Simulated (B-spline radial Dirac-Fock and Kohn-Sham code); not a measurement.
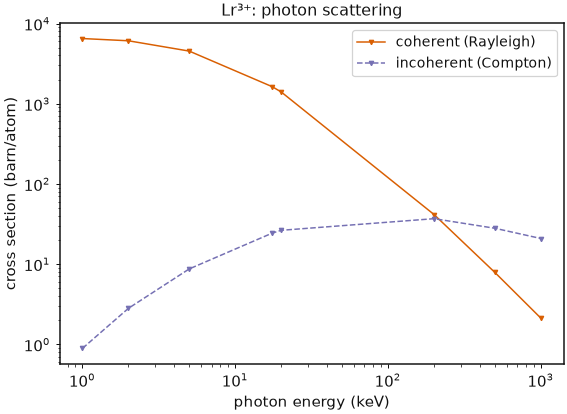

**Figure.** Coherent and incoherent photon scattering cross sections against photon energy, computed at the marked points and joined by straight lines. System: lawrencium in charge state +3 (Lr³⁺), configuration [Rn] 5f13 7s1, which is not the ground configuration. The calculation used Thomson × f² and Klein–Nishina × S on Dirac–Fock densities, without anomalous dispersion (a B-spline radial code).

Describe what the figure shows.

Coherent scattering falls from 6490 b at 1.00 keV to 2.11 b at 1.00 MeV. Incoherent scattering is largest at 200 keV among the points computed (36.8 b), and it overtakes the coherent part between 200 keV and 500 keV.
